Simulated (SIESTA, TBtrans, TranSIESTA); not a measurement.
# 7 atomic layers of InAs(001), As-terminated, between Mo(100) leads (relaxed at zero bias, lead layers held): electron transport, part 4 of 4

A study of how the conductance of 7 atomic layers of InAs(001), As-terminated, between Mo(100) leads (relaxed at zero bias, lead layers held) changes with the level of theory. The current runs along the third cell vector; the first and last atoms are layers of the leads.

SIESTA 5.4.2, TranSIESTA 5.4.2 and TBtrans 5.4.2; PBE, numerical atomic orbitals (DZP), PseudoDojo norm-conserving files converted to PSML; other levels are named step by step (the session's first sound run).

So far, transmission at the Fermi level: step 6 (T(E) at 0 V) 0.118; step 8 (case basis SZP, periodic cell) 0.121; step 10 (LDA PseudoDojo norm-conserving, case functional LDA, periodic …) 0.109.

**12. T(E) at 0 V (run 4)**

This step: PBE, numerical atomic orbitals (DZP), PseudoDojo norm-conserving files converted to PSML; Hamiltonian of the periodic cell between leads' self-energies (TBtrans 5.4.2).

File TBT.fdf:

```
TS.Voltage 0 eV
TBT.HS DEV.TSHS
%block TBT.k
  24 0 0 0.0
  0 24 0 0.0
  0 0 1 0.0
%endblock TBT.k
%block TBT.Contour.line
  from -0.62 eV to 0.62 eV
  delta 0.04 eV
  method mid-rule
%endblock TBT.Contour.line
TBT.T.Bulk true
TBT.DOS.Gf true
TBT.T.Eig 0
TBT.Elecs.Eta 0.0001 eV
%include DEV.fdf
```

Run with:

```console
$ OMP_NUM_THREADS=1 mpirun -n 4 tbtrans TBT.fdf > dense.tbt0.out
```

The log of the run:

```text
[set-up: chosen lines alone; mixer, timer, moment and ruler lines and repeats of a warning are left out throughout]
                           *  WELCOME TO TBtrans  *
reinit: Reading from file TBT.fdf
reinit: System Label: DEV
tbt: Number of transport k-points = 290
tbt: Electronic temperature (reference)             =  300.0000 K
tbt: No applied bias
tbt:           >> Electrodes <<
tbt: >> Left
tbt:   Chemical shift                               =    0.000000 eV
tbt:   Electronic temperature                       =  300.000000 K
[...]
Overlap          :  S(122,7608)|@R=2 = -0.528E-11
 Right principal cell is extending out with 128 elements:
    Atom 1 connects with atom 7
    Orbital 8 connects with orbital 122
    Hamiltonian value: |H(8,11522)|@R=-2 =  0.431E-06 eV
    Overlap          :  S(8,11522)|@R=-2 = -0.528E-11
Region (17): [A]-device
  [ 9 -- 25 ]
  [ 1 -- 8 ]
  [ 9 -- 14 ]
  [ 26 -- 33 ]
  [ 18 -- 25 ]
Region (3): [TRI] device region
tbt: [memory] sum of electrode and sparse: 18.859 MB
tbt: Estimated file size of DEV.TBT.nc: 21.381 MB
[...]
Currents (ensure entire Fermi function window):
Left -> Right, V [V] / I [A]:  0.00000     V /  0.00000     A
Left -> Right, V [V] / P [W]:  0.00000     V /  0.00000     W
```

It took 15 min on 4 MPI ranks of Arm Neoverse V1, shared host; peak memory 0.27 GiB.

One spin. Table of transmission by energy, zero at the Fermi level:

```tsv
energy (eV)	transmission
-0.600	0.113
-0.480	0.109
-0.320	0.164
-0.240	0.179
-0.200	0.167
-0.080	0.156
0.000	0.127
0.080	0.113
0.200	0.155
0.240	0.159
0.320	0.144
0.480	0.134
0.600	0.180
```

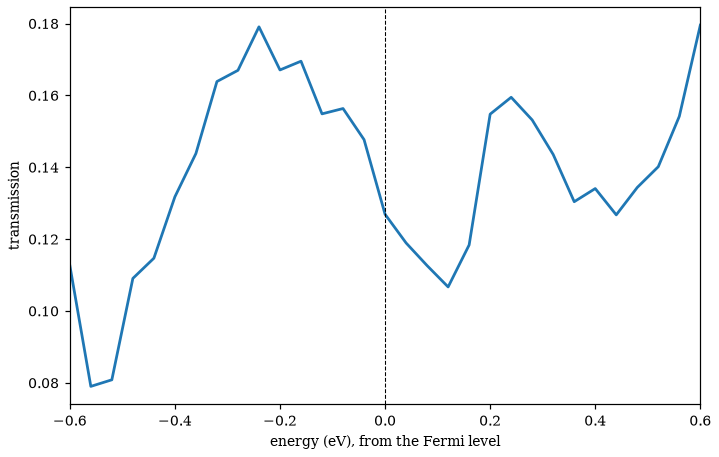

Transmission against energy.

The conductance is 0.131 G0, 6.2 % over that of the case periodic cell. The layers next to the electrodes carry up to 3.5 times the density of states of their neighbours, as a mean over the energy window, which a clean join to the bulk electrodes would not give, so these densities of states aren't the junction's own. In two junctions of this kind that were run again with their own Hamiltonian in the electrode layers, the excess vanished and the conductance moved by 4 and 5 % (one of them with a smaller broadening too); single k-points can move more. Per area that is a resistance of 0.0196 Ω µm².

**13. The ladder of levels**

This step: transmission of one junction over levels of basis, functional and code, with cost (SIESTA post-processed).

The levels are set side by side. They share one geometry, unless a row names other leads, so they differ by the settings that each row names.

Times from shared hosts; unsound rungs are left out. Ladder, by row:

```tsv
level	program	T at E_F, sum over listed spins	conductance (G0)	r.m.s. of T(E) from the first row	core-minutes, all zero-bias steps
periodic cell	TBtrans	0.118	0.1235	0	45.17
basis SZP, periodic cell	TBtrans	0.1209	0.1246	0.0161	18.74
functional LDA, periodic cell	TBtrans	0.1087	0.1182	0.01143	42.26
periodic cell, transverse k mesh 24×24	TBtrans	0.1269	0.1312	0.01582	90.22
```

1e-10 stands for smaller values and for energies where a level's lead has no channel. Transmission against energy, zero at the Fermi level:

```tsv
energy (eV)	periodic cell	basis SZP, periodic cell	functional LDA, periodic cell	periodic cell, transverse k mesh …
-0.600	0.104	0.0786	0.121	0.113
-0.440	0.144	0.146	0.150	0.115
-0.360	0.168	0.122	0.167	0.144
-0.280	0.161	0.164	0.160	0.167
-0.240	0.170	0.181	0.189	0.179
-0.160	0.177	0.183	0.182	0.170
0.000	0.118	0.121	0.109	0.127
0.160	0.118	0.121	0.118	0.118
0.280	0.123	0.133	0.149	0.153
0.320	0.147	0.0880	0.150	0.144
0.440	0.137	0.140	0.139	0.127
0.600	0.198	0.197	0.219	0.180
```

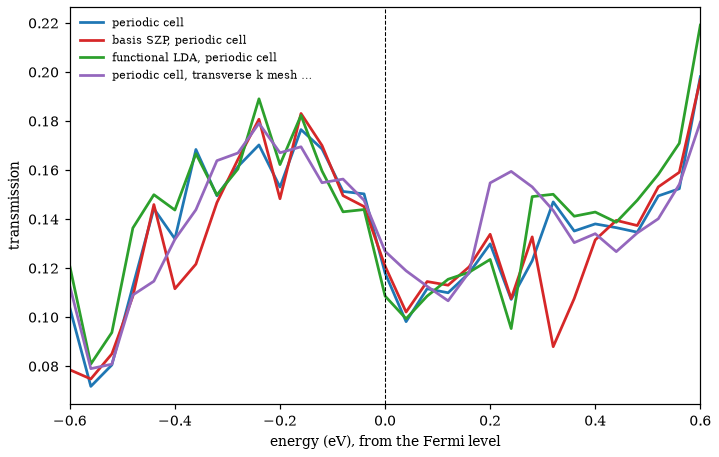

Transmission against energy.

**14. Results**

```json
{
  "conductance, periodic cell": "0.124 G₀",
  "conductance, basis SZP, periodic cell": "0.125 G₀",
  "conductance, functional LDA, periodic cell": "0.118 G₀",
  "conductance, periodic cell, transverse k mesh 24×24": "0.131 G₀",
  "largest force component left on a free atom in the relaxation shown, at its settings": "0.0607 eV/Å"
}
```

What this shows: The conductance is 0.124 G0 by periodic cell and spans 0.118 (functional LDA, periodic cell) to 0.131 G0 (periodic cell, transverse k mesh 24×24) over the 4 levels of the ladder counted here; side tests aren't counted. So the choice hardly matters here. In the case periodic cell the junction passes 3.7 % of what the lead's channels allow. Among rungs that give a conductance the cost spans 19 to 90 core-minutes on shared hosts, where costs within about 30 % count as alike and the number of cycles enters too; among the ladder's rungs the cheapest within 10 % of the conductance by periodic cell is basis SZP, periodic cell, a match at the Fermi level that need not hold over the whole curve. In the case periodic cell T(E) doesn't run one way near the Fermi level; it lies from 0.098 to 0.15 within 0.08 eV. T(E) is not on one transverse mesh throughout (12×12 and 24×24), so differences between cases hold the meshes' errors too. The join to the bulk electrodes is poor in 2 of the transmission runs shown, as the density of states beside them shows, so differences of a few per cent between cases aren't significant. The barrier is strained to the lead's lattice, with one termination and registry; semilocal functionals give it too small a gap. Of the session's 16 records, 4 are not shown: repeated electrode runs and relaxations, cycles of the same form as earlier ones, some side tests of settings, or summaries that rest on unsound runs.

[Logs are printed without paths, hosts, clocks, repeated set-up lines and the standing remarks that a program may print on its own settings, such as how far it seeks lower states.]

[Hosts, paths, dates, database ids (printed as entryN), source tags and the programs' standing remarks are cut or masked in the printed files.]

[The hand estimate by Mott's formula is printed only where it lies within 25 % of the full integral.]
